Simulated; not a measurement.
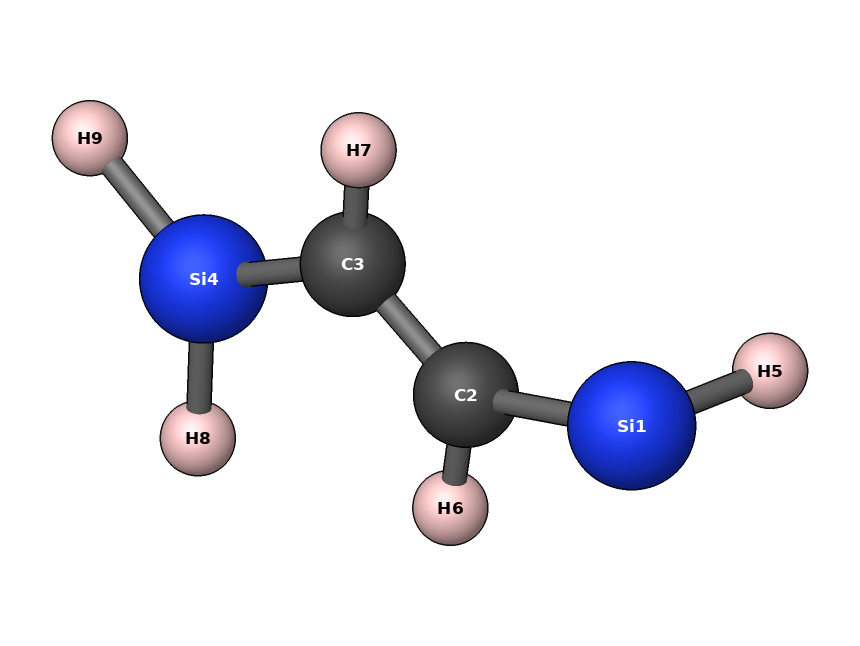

The questions are on Mulliken charges. State: charge +1, singlet. The geometry was computed by an optimisation with PBE0-D4/def2-TZVP. No frequency run is at hand to confirm it as a minimum. Method: RKS PBE0-D4/def2-TZVP.

**Which atom carries the highest charge (most positive or least negative)?**

Si4 (0.43 e).

**And the lowest?**

C3 (−0.29 e).

Give the Mulliken charges atom by atom.

```tsv
atom	value (e)
Si1	0.32
C2	−0.10
C3	−0.29
Si4	0.43
H5	0.08
H6	0.17
H7	0.18
H8	0.10
H9	0.11
```

Mulliken values depend strongly on the basis set and can even reverse the polarity of a bond.

Time and hardware: the PBE0-D4/def2-TZVP run behind this (9 atoms in its input) took 33 s (wall time) on 2 threads of Intel Xeon Platinum 8488C. The host was shared, so the time is rough. The program was a development build.
